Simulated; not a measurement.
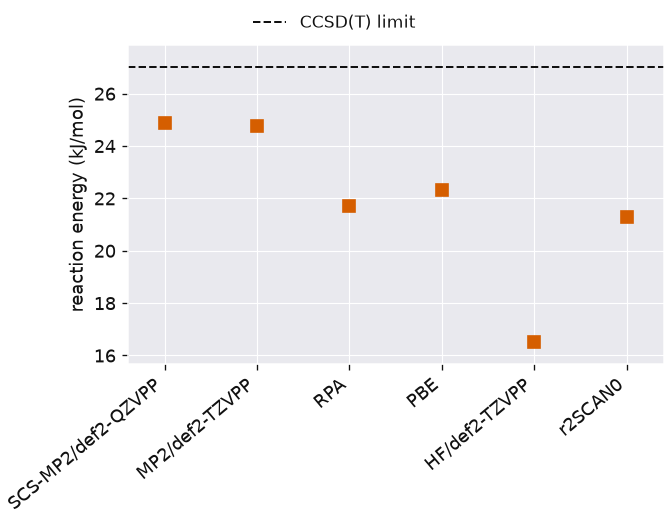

Electronic reaction energy of CH₇InSi ([SiH3][CH2][InH2]) + AsH₃ ([AsH3]) → CH₇AsSi ([SiH3]C[AsH2]) + InH₃ ([InH3]) (SMILES in brackets) at several levels (functionals in def2-TZVPP unless a basis is named), isolated molecules at PBE0-D4 triple-zeta geometries, minima by their frequencies, no zero-point or thermal terms. The line is frozen-core CCSD(T) at the basis limit (MP2 extrapolated from triple and quadruple zeta, plus CCSD(T) less MP2 in a smaller set). RPA holds a correlation term that converges slowly with the basis, so part of the distance to the limit is basis error. The distance of SCS-MP2/def2-QZVPP and MP2/def2-TZVPP to the limit includes basis error. Core potentials past Kr. The limit lies 4.3 kJ/mol from CCSD(T)/def2-TZVPP, so the line itself is uncertain by a part of that.

What range do the values span, the line included?

From 16.5 kJ/mol (HF/def2-TZVPP) to 27.0 kJ/mol (CCSD(T) limit).

Which level comes closest to the line (CCSD(T) limit), and which misses most?

Closest SCS-MP2/def2-QZVPP (24.9 kJ/mol), against 27.0 kJ/mol; farthest HF/def2-TZVPP (16.5 kJ/mol).

Caveats: no scalar relativity up to krypton; outer-core shells are correlated without core-valence functions, which makes the correlated values less sure; spin-orbit coupling is left out, and with In it can shift these values.
